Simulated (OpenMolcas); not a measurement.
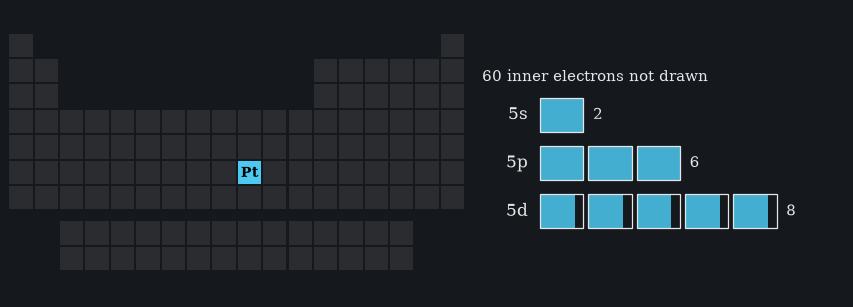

Figure 1. Left, the place of platinum in the periodic table; right, the outer shells of the leading configuration of the lowest level: a box for each of the 2l + 1 orbitals, shaded by the share of the shell that is filled, with the electron count at the right.

## Multiconfigurational calculation, with input and output: Pt²⁺ complex

System: Pt²⁺ with 4 ligands (O; tetrahedron, 1.87 Å), neutralised by 4 outer point charges of +1.5 e, whose field is part of the energies.
Method: state-averaged CASSCF, active space 8 electrons in the shell 5d, basis ANO-RCC-VTZP on the metal and ANO-RCC-VDZP on the ligands, DKH2 scalar Hamiltonian, spin-orbit coupling by RASSI with atomic mean-field integrals (OpenMolcas).

### The input
```
&GATEWAY
Coord
5

Pt 0.0 0.0 0.0
O 1.079645 1.079645 1.079645
O 1.079645 -1.079645 -1.079645
O -1.079645 1.079645 -1.079645
O -1.079645 -1.079645 1.079645
Basis=Pt.ANO-RCC-VTZP,O.ANO-RCC-VDZP
Group=NoSym
NoMove
AngMom=0.0 0.0 0.0
AMFI
RICD
XField
4 Angstrom 0
2.927166 2.927166 2.927166 1.500000
2.927166 -2.927166 -2.927166 1.500000
-2.927166 2.927166 -2.927166 1.500000
-2.927166 -2.927166 2.927166 1.500000
&SEWARD
&RASSCF
FileOrb=start.orb
Symmetry=1
Spin=3
nActEl=8 0 0
Inactive=54
Ras2=5
CIRoot=10 10 1
SDav=10
CIMx=300
Iter=150 100
PrWF=0.3
OrbListing=Nothing
MaxOrb=0
LevShft=1.0
>>> COPY $Project.JobIph JOB001
&RASSCF
FileOrb=start.orb
Symmetry=1
Spin=1
nActEl=8 0 0
Inactive=54
Ras2=5
CIRoot=15 15 1
SDav=15
CIMx=300
Iter=150 100
PrWF=0.3
OrbListing=Nothing
MaxOrb=0
LevShft=1.0
>>> COPY $Project.JobIph JOB002
&RASSI
NrOfJobIphs=2 10 15
1 2 3 4 5 6 7 8 9 10
1 2 3 4 5 6 7 8 9 10 11 12 13 14 15
IphNames
JOB001
JOB002
EJob
SpinOrbit
DIPRint=1.0
SOCoupling=1000.0
Subsets=2
Property=9
'ANGMOM' 1 'ANGMOM' 2 'ANGMOM' 3 'MLTPL  1' 1 'MLTPL  1' 2 'MLTPL  1' 3
'AMFI' 1 'AMFI' 2 'AMFI' 3
SOProperty=3
'ANGMOM' 1 'ANGMOM' 2 'ANGMOM' 3
```

The file start.orb holds starting orbitals from an earlier step. A driver script formed the levels outside the program, from RASSI's spin-orbit matrix and the active-space energies, averaged over the components of each term or state.

Hardware: 1 thread of Arm Neoverse V1, 24 GiB of memory available, shared host.

Command:
```bash
OMP_NUM_THREADS=1 MOLCAS_MEM=2457 MOLCAS_PROJECT=a pymolcas a.inp > a.log  # once for each step of the input, in one work folder
```

### Output (extracts)
```
--- SEWARD ---
Basis set label: PT.ANO-RCC...8S7P5D3F1G.

      Electronic valence basis set:
      ------------------
      Associated Effective Charge  78.000000 au
      Associated Actual Charge     78.000000 au
      Nuclear Model: Point charge

      Shell  nPrim  nBasis  Cartesian Spherical Contaminant
         s      24       8        X
         p      21       7        X
         d      15       5                 X
         f      11       3                 X
         g       4       1                 X
                  Relativistic Douglas-Kroll-Hess integrals:
                    - DKH order of Hamiltonian: 2
                    - DKH order of Properties : 0
                  Atomic mean-field integrals
--- RASSCF ---
Wave function specifications:
      -----------------------------

      Number of closed shell electrons         108
      Number of electrons in active shells       8
      Max number of holes in RAS1 space          0
      Max nr of electrons in RAS3 space          0
      Number of inactive orbitals               54
      Number of active orbitals                  5
      Number of secondary orbitals              81
      Spin quantum number                      1.0
      State symmetry                             1
Orbital specifications:
      -----------------------

      Symmetry species                           1
                                                 a
      Frozen orbitals                            0
      Inactive orbitals                         54
      Active orbitals                            5
      RAS1 orbitals                              0
      RAS2 orbitals                              5
      RAS3 orbitals                              0
      Secondary orbitals                        81
      Deleted orbitals                           0
      Number of basis functions                140
      Number of CSFs                            10
      Number of root(s) required                10
      Iter CI   SX   CI       RASSCF       Energy    max ROT     max BLB   max BLB  Level Ln srch  Step   QN
          iter iter root      energy       change     param      element    value   shift minimum  type update
 Nr of preliminary CI iterations:   1
      Total energies have been shifted. Add               -18000.00 au
        1   1   13    0  -694.16960064    0.00E+00  -8.07E-02   37 106 1 -5.21E-01*  1.16   0.00    SX    NO
        2   1   15    0  -695.91551706   -1.75E+00* -5.01E-02   39 108 1 -2.16E-01*  0.86   0.00    SX    NO
        3   1   15    0  -696.34363907   -4.28E-01* -2.40E-02   36 105 1  7.96E-02*  0.74   0.00    SX    NO
        4   1   15    0  -696.42153933   -7.79E-02* -1.36E-02   36 105 1  4.01E-02*  0.73   0.00    SX    NO
        5   1   15    0  -696.45027459   -2.87E-02* -1.58E-02   56 102 1 -1.64E-02*  0.73   2.50    LS   YES
        6   1   14    0  -696.46815775   -1.79E-02* -9.64E-03   58  99 1 -1.24E-02*  0.72   1.56    QN   YES
        7   1   14    0  -696.47568603   -7.53E-03* -6.79E-03   36 105 1 -1.22E-02*  0.72   1.80    LS   YES
        8   1   14    0  -696.47751696   -1.83E-03*  6.63E-03   58  78 1 -1.50E-02*  0.72   1.13    QN   YES
        9   1   13    0  -696.48018024   -2.66E-03*  8.14E-03   58  78 1 -1.09E-02*  0.72   2.32    LS   YES
       10   1   13    0  -696.48145085   -1.27E-03*  4.23E-03   56  81 1  6.47E-03*  0.72   1.08    QN   YES
       11   1   12    0  -696.48191659   -4.66E-04*  3.79E-03   46 123 1  4.03E-03*  0.72   1.42    QN   YES
       12   1   11    0  -696.48212185   -2.05E-04*  1.14E-03   55  80 1  1.45E-03*  0.72   1.18    QN   YES
       13   1   11    0  -696.48215807   -3.62E-05* -5.50E-04   57  98 1  7.76E-04*  0.72   1.42    QN   YES
       14   1   10    0  -696.48217015   -1.21E-05*  2.34E-04   36 105 1 -4.82E-04*  0.72   1.34    QN   YES
       15   1    9    0  -696.48217273   -2.58E-06*  6.66E-05   57  82 1  1.25E-04*  0.72   1.32    QN   YES
       16   1    9    0  -696.48217324   -5.14E-07* -4.03E-05   51 132 1  6.75E-05   0.72   1.38    QN   YES
       17   1    8    0  -696.48217337   -1.31E-07*  2.51E-05   36 105 1  5.25E-05   0.72   1.38    QN   YES
       18   1    7    0  -696.48217340   -3.10E-08* -1.28E-05   55  95 1  1.81E-05   0.72   1.34    QN   YES
       19   1    7    0  -696.48217341   -6.62E-09  -8.84E-06   56  93 1  8.99E-06   0.72   1.43    QN   YES
      Convergence after 19 iterations
       20   1    7    0  -696.48217341   -1.93E-09  -8.84E-06   36 105 1 -7.33E-06   0.72   1.43    QN   YES
      Natural orbitals and occupation numbers for root  1
      sym 1:   1.008058   1.991942   1.991942   1.008058   2.000000
      Natural orbitals and occupation numbers for root  2
      sym 1:   1.962263   1.037737   1.962263   1.037737   2.000000
      Natural orbitals and occupation numbers for root  3
      sym 1:   1.988332   1.011668   1.988332   1.011668   2.000000
::    RASSCF root number  1 Total energy: -18696.52207819
::    RASSCF root number  2 Total energy: -18696.52207819
::    RASSCF root number  3 Total energy: -18696.52207819
::    RASSCF root number  4 Total energy: -18696.48730497
::    RASSCF root number  5 Total energy: -18696.48730497
::    RASSCF root number  6 Total energy: -18696.48730497
::    RASSCF root number  7 Total energy: -18696.44887780
::    RASSCF root number  8 Total energy: -18696.44887780
::    RASSCF root number  9 Total energy: -18696.44887780
::    RASSCF root number 10 Total energy: -18696.44695123
--- RASSCF ---
Wave function specifications:
      -----------------------------

      Number of closed shell electrons         108
      Number of electrons in active shells       8
      Max number of holes in RAS1 space          0
      Max nr of electrons in RAS3 space          0
      Number of inactive orbitals               54
      Number of active orbitals                  5
      Number of secondary orbitals              81
      Spin quantum number                      0.0
      State symmetry                             1
Orbital specifications:
      -----------------------

      Symmetry species                           1
                                                 a
      Frozen orbitals                            0
      Inactive orbitals                         54
      Active orbitals                            5
      RAS1 orbitals                              0
      RAS2 orbitals                              5
      RAS3 orbitals                              0
      Secondary orbitals                        81
      Deleted orbitals                           0
      Number of basis functions                140
      Number of CSFs                            15
      Number of root(s) required                15
      Iter CI   SX   CI       RASSCF       Energy    max ROT     max BLB   max BLB  Level Ln srch  Step   QN
          iter iter root      energy       change     param      element    value   shift minimum  type update
 Nr of preliminary CI iterations:   1
      Total energies have been shifted. Add               -18000.00 au
        1   1   11    0  -696.43658984    0.00E+00   1.16E-02   48  59 1 -5.06E-03*  0.77   0.00    SX    NO
        2   1   11    0  -696.43718909   -5.99E-04*  7.86E-03   48  59 1 -3.43E-03*  0.77   0.00    SX    NO
        3   1   11    0  -696.43745707   -2.68E-04*  5.49E-03   48  59 1 -2.40E-03*  0.77   0.00    SX    NO
        4   1   11    0  -696.43758318   -1.26E-04*  3.85E-03   48  59 1 -1.68E-03*  0.77   0.00    SX    NO
        5   1   10    0  -696.43764410   -6.09E-05*  5.63E-03   48  59 1 -1.18E-03*  0.77   2.50    LS   YES
        6   1   10    0  -696.43769452   -5.04E-05*  3.32E-03   58  83 1 -5.35E-04*  0.77   1.60    LS   YES
        7   1    9    0  -696.43770271   -8.19E-06*  2.12E-04   58 108 1  2.38E-04*  0.77   1.01    QN   YES
        8   1    9    0  -696.43770416   -1.45E-06*  3.18E-04   59  84 1  1.93E-04*  0.77   2.50    LS   YES
        9   1    9    0  -696.43770522   -1.06E-06*  1.82E-04   29  61 1  1.95E-04*  0.77   1.30    QN   YES
       10   1    9    0  -696.43770554   -3.18E-07* -7.12E-05   29  61 1 -1.20E-04*  0.77   0.97    QN   YES
       11   1    8    0  -696.43770566   -1.15E-07* -6.23E-05   58  78 1 -6.78E-05   0.77   1.87    LS   YES
       12   1    8    0  -696.43770569   -3.35E-08*  7.08E-05   29  86 1 -8.49E-05   0.77   1.03    QN   YES
       13   1    7    0  -696.43770573   -3.79E-08*  4.12E-05   58  83 1  2.33E-05   0.77   1.44    QN   YES
       14   1    7    0  -696.43770574   -8.63E-09   1.32E-05   46  76 1 -2.30E-05   0.77   1.38    QN   YES
      Convergence after 14 iterations
       15   1    7    0  -696.43770574   -2.28E-09   1.32E-05   46  76 1 -1.59E-05   0.77   1.38    QN   YES
      Natural orbitals and occupation numbers for root  1
      sym 1:   0.686146   1.626962   1.986808   1.713276   1.986808
      Natural orbitals and occupation numbers for root  2
      sym 1:   1.057294   1.998110   1.986808   0.970980   1.986808
      Natural orbitals and occupation numbers for root  3
      sym 1:   1.773564   1.995233   0.765748   1.466156   1.999299
::    RASSCF root number  1 Total energy: -18696.48727136
::    RASSCF root number  2 Total energy: -18696.48727136
::    RASSCF root number  3 Total energy: -18696.47822949
::    RASSCF root number  4 Total energy: -18696.47822949
::    RASSCF root number  5 Total energy: -18696.47822949
::    RASSCF root number  6 Total energy: -18696.44289221
::    RASSCF root number  7 Total energy: -18696.43626726
::    RASSCF root number  8 Total energy: -18696.43626726
::    RASSCF root number  9 Total energy: -18696.43626726
::    RASSCF root number 10 Total energy: -18696.43071397
::    RASSCF root number 11 Total energy: -18696.43071397
::    RASSCF root number 12 Total energy: -18696.43071397
::    RASSCF root number 13 Total energy: -18696.39311579
::    RASSCF root number 14 Total energy: -18696.39311579
::    RASSCF root number 15 Total energy: -18696.32628740
--- RASSI ---
SPIN-FREE ENERGIES:
  (Shifted by EMIN (a.u.) =     -18696.5220781862)

 SF State       Relative EMIN(au)   Rel lowest level(eV)    D:o, cm**(-1)

     1             0.0000000000        0.0000000000              0.0000
     2             0.0000000000        0.0000000000              0.0000
     3             0.0000000006        0.0000000164              0.0001
     4             0.0347732163        0.9462274192           7631.8388
     5             0.0347732163        0.9462274192           7631.8388
     6             0.0347732163        0.9462274192           7631.8388
    11             0.0348068246        0.9471419470           7639.2150
    12             0.0348068246        0.9471419470           7639.2150
    13             0.0438486942        1.1931837541           9623.6760
    14             0.0438486959        1.1931838010           9623.6764
    15             0.0438486976        1.1931838464           9623.6767
     8             0.0732003859        1.9918839751          16065.6277
     9             0.0732003859        1.9918839751          16065.6277
     7             0.0732003859        1.9918839751          16065.6277
    10             0.0751269602        2.0443087315          16488.4619
    16             0.0791859802        2.1547602917          17379.3138
    17             0.0858109246        2.3350342145          18833.3211
    18             0.0858109246        2.3350342145          18833.3211
    19             0.0858109246        2.3350342145          18833.3211
    20             0.0913642145        2.4861469305          20052.1273
    21             0.0913642145        2.4861469305          20052.1273
    22             0.0913642151        2.4861469453          20052.1274
    23             0.1289623975        3.5092456106          28303.9747
    24             0.1289623975        3.5092456106          28303.9747
    25             0.1957907890        5.3277387816          42971.1112
     Dipole printing threshold changed to   1.00000000E+00

++ Dipole transition strengths (spin-free states):
   -----------------------------------------------
     for osc. strength at least  1.00000000E+00

  ( Max oscillator strength is only    2.7430756212536381E-003 )
--
Eigenvalues of complex Hamiltonian:
   -----------------------------------
  (Shifted by EMIN (a.u.) =     -18696.5220781862)

 SO State       Relative EMIN(au)   Rel lowest level(eV)    D:o, cm**(-1)

     1            -0.0242172977        0.0000000000              0.0000
     2            -0.0190146845        0.1415703197           1141.8416
     3            -0.0190146841        0.1415703286           1141.8417
     4            -0.0190146842        0.1415703276           1141.8417
     5            -0.0133022450        0.2970137159           2395.5772
     6            -0.0133022449        0.2970137190           2395.5772
     7            -0.0033208557        0.5686211561           4586.2389
     8            -0.0033208554        0.5686211625           4586.2390
     9            -0.0033208555        0.5686211602           4586.2390
    10             0.0126523894        1.0032752966           8091.9610
    11             0.0126523902        1.0032753183           8091.9612
    12             0.0126523909        1.0032753388           8091.9613
    13             0.0200304694        1.2040430811           9711.2624
    14             0.0200304693        1.2040430807           9711.2624
    15             0.0368732467        1.6623584021          13407.8247
    16             0.0368732468        1.6623584025          13407.8247
    17             0.0368732468        1.6623584022          13407.8247
    18             0.0418174027        1.7968957402          14492.9415
    19             0.0478281076        1.9604553532          15812.1388
    20             0.0478281077        1.9604553550          15812.1388
    21             0.0498628569        2.0158237009          16258.7146
    22             0.0498628574        2.0158237159          16258.7148
    23             0.0498628580        2.0158237306          16258.7149
    24             0.0626259181        2.3631242881          19059.8828
    25             0.0735817408        2.6612474110          21464.4079
    26             0.0735817410        2.6612474169          21464.4080
    27             0.0735817412        2.6612474221          21464.4080
    28             0.0770882352        2.7566639865          22233.9945
    29             0.0770882352        2.7566639871          22233.9945
    30             0.0776832189        2.7728543173          22364.5783
    31             0.0776832191        2.7728543212          22364.5784
    32             0.0776832190        2.7728543189          22364.5783
    33             0.0806343995        2.8531600326          23012.2876
    34             0.0806343995        2.8531600322          23012.2876
    35             0.0806343995        2.8531600330          23012.2876
    36             0.0938006685        3.2114324628          25901.9496
    37             0.0938006685        3.2114324628          25901.9496
    38             0.0938006690        3.2114324775          25901.9497
    39             0.0941072067        3.2197737921          25969.2270
    40             0.1093450173        3.6344157438          29313.5399
    41             0.1093450176        3.6344157519          29313.5399
Weights of the five most important spin-orbit-free states for each spin-orbit state.

 SO State  Total energy (au)           Spin-free states, spin, and weights
 -------------------------------------------------------------------------------------------------------
    1        -0.024217       2 1.0  0.3250    1 1.0  0.3250    3 1.0  0.3250   16 0.0  0.0163    9 1.0  0.0027
    2        -0.019015       1 1.0  0.4323    2 1.0  0.4323    6 1.0  0.0602    5 1.0  0.0465   22 0.0  0.0150
    3        -0.019015       3 1.0  0.4323    2 1.0  0.4309    4 1.0  0.0625    5 1.0  0.0438   20 0.0  0.0170
    4        -0.019015       3 1.0  0.4323    1 1.0  0.4309    6 1.0  0.0461    4 1.0  0.0442    5 1.0  0.0218
    5        -0.013302       2 1.0  0.3903    6 1.0  0.1362    1 1.0  0.1348    4 1.0  0.1338    3 1.0  0.1173
    6        -0.013302       3 1.0  0.3110    1 1.0  0.2935    5 1.0  0.1740    4 1.0  0.0583    6 1.0  0.0559
    7        -0.003321       1 1.0  0.3620    2 1.0  0.3454    6 1.0  0.0938    5 1.0  0.0884   10 1.0  0.0364
    8        -0.003321       3 1.0  0.4185    1 1.0  0.1798    2 1.0  0.1215    4 1.0  0.0911    5 1.0  0.0714
    9        -0.003321       3 1.0  0.2889    2 1.0  0.2529    1 1.0  0.1780    4 1.0  0.0911    6 1.0  0.0687
   10         0.012652      13 0.0  0.4361    6 1.0  0.1845    5 1.0  0.1800    1 1.0  0.0470    7 1.0  0.0441
   11         0.012652      14 0.0  0.4361    6 1.0  0.1803    4 1.0  0.1802   10 1.0  0.0362    8 1.0  0.0304
   12         0.012652      15 0.0  0.4361    4 1.0  0.1842    5 1.0  0.1806    9 1.0  0.0470    3 1.0  0.0428
```

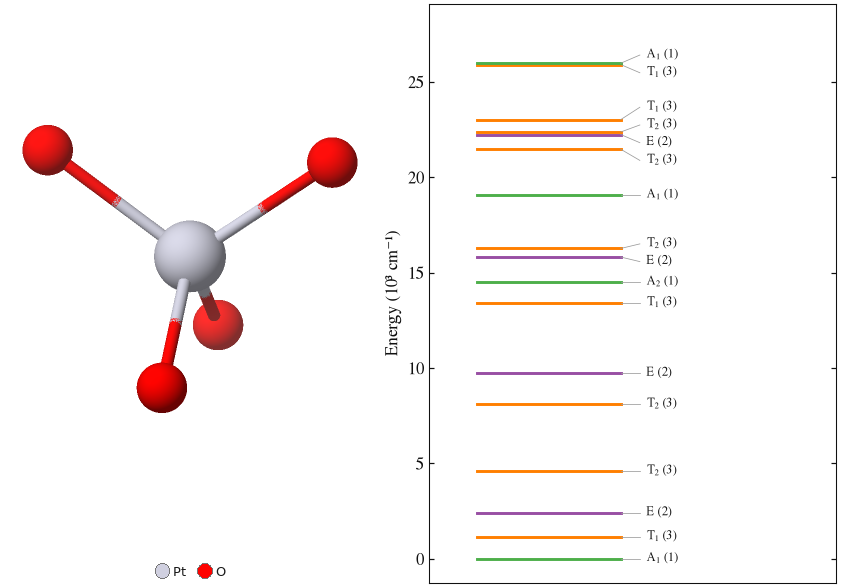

Figure 2. Pt²⁺ (5d⁸) with 4 ligands, O²⁻, at 1.87 Å (arrangement: tetrahedron, Td), neutralised by outer point charges of +1.5 e, and its levels. Labels give the representation in O, Td, D4 or D3 as the site allows (double group for half-integer spin) where it could be assigned and, in brackets, the degeneracy; spin-free states, where drawn, share the zero of the spin-orbit levels. The ground level is A₁, non-degenerate, 98 % from states of spin multiplicity 3. The next level lies at 1,140 cm⁻¹ (T₁). The active orbitals hold 74 to 88 % metal character (Löwdin), and the Mulliken charge of the metal is +1.23.

### Key numbers

```
                                 quantity                 value
                                  outcome             converged
      energy of the lowest spin-free term  −18696.52208 hartree
    energy of the lowest spin-orbit level  −18696.54630 hartree
largest spread among components of a term              0.0 cm⁻¹
                                wall time                  61 s
                              peak memory              0.59 GiB
```

### Remarks

Without dynamic correlation the splittings between terms come out too large, often by 20 to 50 %. To bear in mind: covalent bonds, ligand orbitals missing from the active space; bare point charges leave oxide and sulfide ligands too diffuse, field too small; distances are set from ionic radii, not optimised.
